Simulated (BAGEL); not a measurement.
# C2H4N2S2 (dithiooxamide) at HF/STO-3G (density fitting with cc-pvqz-jkfit)

Aim: the energy change on altering one bond length of C2H4N2S2 (dithiooxamide) at HF/STO-3G (density fitting with cc-pvqz-jkfit), from 2 runs. 

The calculation is run with BAGEL 1.2.2.

1 further run of the same task is left out (it didn't finish).

## (1) The molecule

C2H4N2S2 has 10 atoms, charge 0, and is taken as a singlet. SMILES: `NC(=S)C(N)=S`. The shape is that of a PBE0-D4/def2-TZVP optimisation. This is one conformer, not always the lowest.

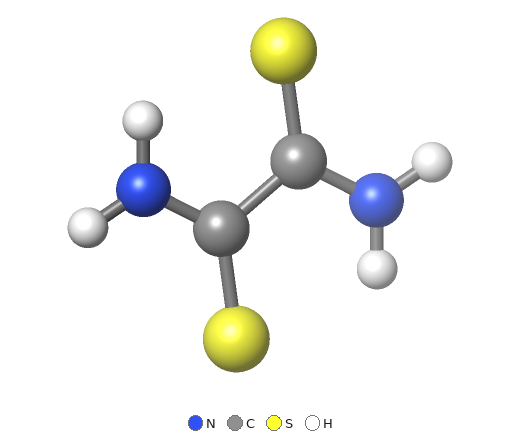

The structure, seen from a chosen angle (nitrogen blue, carbon grey, sulfur yellow, hydrogen white).

## (2) A single-point energy at HF/STO-3G (density fitting with cc-pvqz-jkfit)

Contents of job.json:

```json
{ "bagel": [

{
  "title": "molecule",
  "basis": "sto-3g",
  "df_basis": "cc-pvqz-jkfit",
  "angstrom": true,
  "geometry": [
    { "atom": "N", "xyz": [   -0.347910,   -1.722200,   -0.181910 ] },
    { "atom": "C", "xyz": [    0.400040,   -0.634870,   -0.136620 ] },
    { "atom": "S", "xyz": [    2.036290,   -0.606420,   -0.348500 ] },
    { "atom": "C", "xyz": [   -0.400050,    0.634870,    0.136590 ] },
    { "atom": "N", "xyz": [    0.347930,    1.722180,    0.182050 ] },
    { "atom": "S", "xyz": [   -2.036330,    0.606450,    0.348210 ] },
    { "atom": "H", "xyz": [    0.075460,   -2.616530,   -0.356020 ] },
    { "atom": "H", "xyz": [   -1.347380,   -1.611350,   -0.035640 ] },
    { "atom": "H", "xyz": [   -0.075460,    2.616520,    0.356070 ] },
    { "atom": "H", "xyz": [    1.347390,    1.611330,    0.035790 ] }
  ]
},
{
  "title": "hf"
},
{
  "title": "print",
  "file": "orbitals.molden",
  "orbitals": true
}

]}
```

The run is started by

```console
$ BAGEL_NUM_THREADS=1 BAGEL job.json > job.out
```

Log:

```text
* using 1 threads per process

  ===============================================================
  ===============================================================

  *** Geometry ***

  { "atom" : "N", "xyz" : [     -0.657455,     -3.254486,     -0.343760 ] },
  { "atom" : "C", "xyz" : [      0.755966,     -1.199730,     -0.258174 ] },
  { "atom" : "S", "xyz" : [      3.848030,     -1.145968,     -0.658570 ] },
  { "atom" : "C", "xyz" : [     -0.755985,      1.199730,      0.258118 ] },
  { "atom" : "N", "xyz" : [      0.657492,      3.254449,      0.344025 ] },
  { "atom" : "S", "xyz" : [     -3.848106,      1.146024,      0.658022 ] },
  { "atom" : "H", "xyz" : [      0.142599,     -4.944525,     -0.672780 ] },
  { "atom" : "H", "xyz" : [     -2.546179,     -3.045010,     -0.067350 ] },
  { "atom" : "H", "xyz" : [     -0.142599,      4.944506,      0.672875 ] },
  { "atom" : "H", "xyz" : [      2.546198,      3.044972,      0.067633 ] },

  Number of auxiliary basis functions:      924

  Since a DF basis is specified, we compute 2- and 3-index integrals:
    o Being stored without compression. Storage requirement is 0.013 GB

  Number of basis functions:       42
  Number of electrons      :       62

    * METHOD: MOLECULE                             0.96

  *** RHF ***

  === Nuclear Repulsion ===
   339.8026636904

      * DIIS with orbital gradients will be used.

  === RHF iteration (sto-3g) ===
      0       -970.64967442          0.01739582           0.11
      1       -970.75641638          0.01495925           0.10
      2       -970.87618959          0.00127871           0.10
      3       -970.87854861          0.00029202           0.11
      4       -970.87869603          0.00010623           0.11
      5       -970.87871448          0.00004570           0.11
      6       -970.87871754          0.00001415           0.11
      7       -970.87871792          0.00000625           0.11
      8       -970.87871797          0.00000147           0.11
      9       -970.87871797          0.00000047           0.10
     10       -970.87871797          0.00000013           0.11
     11       -970.87871797          0.00000004           0.11
     12       -970.87871797          0.00000002           0.10
     13       -970.87871797          0.00000000           0.10
    * SCF iteration converged.

    * Permanent dipole moment:
           (    0.000018,     0.000012,    -0.000077) a.u.

    * METHOD: HF                                   1.70

    * METHOD: PRINT                                0.01

  ===============================================================
```

Wall time 2.8 s (1 thread of Arm Neoverse V1, shared host); peak memory 0.12 GiB.

## (3) The distorted shape at the same level

Contents of calc.json:

```json
{ "bagel" : [

{
  "title" : "molecule",
  "basis" : "sto-3g",
  "df_basis" : "cc-pvqz-jkfit",
  "angstrom" : true,
  "geometry" : [
    { "atom" : "N", "xyz" : [   -0.411423,   -1.588035,   -0.155790 ] },
    { "atom" : "C", "xyz" : [    0.336527,   -0.500705,   -0.110500 ] },
    { "atom" : "S", "xyz" : [    1.972777,   -0.472255,   -0.322380 ] },
    { "atom" : "C", "xyz" : [   -0.463563,    0.769035,    0.162710 ] },
    { "atom" : "N", "xyz" : [    0.284417,    1.856345,    0.208170 ] },
    { "atom" : "S", "xyz" : [   -2.099843,    0.740615,    0.374330 ] },
    { "atom" : "H", "xyz" : [    0.075460,   -2.616530,   -0.356020 ] },
    { "atom" : "H", "xyz" : [   -1.410893,   -1.477185,   -0.009520 ] },
    { "atom" : "H", "xyz" : [   -0.138973,    2.750685,    0.382190 ] },
    { "atom" : "H", "xyz" : [    1.283877,    1.745495,    0.061910 ] }
  ]
},
{
  "title" : "hf"
},
{
  "title" : "print",
  "file" : "orbitals.molden",
  "orbitals" : true
}

]}
```

The run is started by

```console
$ BAGEL_NUM_THREADS=1 BAGEL calc.json > calc.out
```

Log:

```text
* using 1 threads per process

  ===============================================================
  ===============================================================

  *** Geometry ***

  { "atom" : "N", "xyz" : [     -0.777477,     -3.000951,     -0.294400 ] },
  { "atom" : "C", "xyz" : [      0.635944,     -0.946195,     -0.208815 ] },
  { "atom" : "S", "xyz" : [      3.728008,     -0.892433,     -0.609210 ] },
  { "atom" : "C", "xyz" : [     -0.876007,      1.453266,      0.307477 ] },
  { "atom" : "N", "xyz" : [      0.537470,      3.507984,      0.393384 ] },
  { "atom" : "S", "xyz" : [     -3.968128,      1.399560,      0.707381 ] },
  { "atom" : "H", "xyz" : [      0.142599,     -4.944525,     -0.672780 ] },
  { "atom" : "H", "xyz" : [     -2.666201,     -2.791475,     -0.017990 ] },
  { "atom" : "H", "xyz" : [     -0.262621,      5.198041,      0.722234 ] },
  { "atom" : "H", "xyz" : [      2.426176,      3.298508,      0.116993 ] },

  Number of auxiliary basis functions:      924

  Since a DF basis is specified, we compute 2- and 3-index integrals:
    o Being stored without compression. Storage requirement is 0.013 GB

  Number of basis functions:       42
  Number of electrons      :       62

    * METHOD: MOLECULE                             0.98

  *** RHF ***

  === Nuclear Repulsion ===
   339.0007242618

      * DIIS with orbital gradients will be used.

  === RHF iteration (sto-3g) ===
      0       -970.63352788          0.01736125           0.11
      1       -970.74078954          0.01493490           0.11
      2       -970.85940998          0.00131281           0.12
      3       -970.86186777          0.00032072           0.11
      4       -970.86202713          0.00012328           0.11
      5       -970.86205059          0.00005515           0.11
      6       -970.86205499          0.00001717           0.10
      7       -970.86205547          0.00000766           0.11
      8       -970.86205555          0.00000282           0.11
      9       -970.86205557          0.00000093           0.11
     10       -970.86205557          0.00000033           0.10
     11       -970.86205557          0.00000009           0.11
     12       -970.86205557          0.00000003           0.11
     13       -970.86205557          0.00000001           0.11
     14       -970.86205557          0.00000000           0.11
    * SCF iteration converged.

    * Permanent dipole moment:
           (    0.009936,     0.054387,     0.005809) a.u.

    * METHOD: HF                                   1.86

    * METHOD: PRINT                                0.01

  ===============================================================
```

Wall time 3 s (1 thread of Arm Neoverse V1, shared host); peak memory 0.12 GiB.

## (4) Results

At HF/STO-3G (density fitting with cc-pvqz-jkfit):

```
                                                         quantity          value
                                        first shape: total energy  -970.87872 Eh
                                       first shape: dipole moment         0.00 D
                                         first shape: HOMO energy       -5.39 eV
                                         first shape: LUMO energy        4.91 eV
                                       first shape: HOMO–LUMO gap       10.29 eV
                                    distorted shape: total energy  -970.86206 Eh
                                   distorted shape: dipole moment         0.14 D
                                     distorted shape: HOMO energy       -5.34 eV
                                     distorted shape: LUMO energy        4.96 eV
                                   distorted shape: HOMO–LUMO gap       10.29 eV
energy change with the N1–H7 bond stretched from 1.005 to 1.155 Å       0.453 eV
```

What this shows: With the N1–H7 bond stretched from 1.005 to 1.155 Å the energy rises by 0.45 eV (10.5 kcal/mol). The first shape isn't relaxed at this level, so the change isn't measured from a minimum. The minimal basis adds a large error of its own.
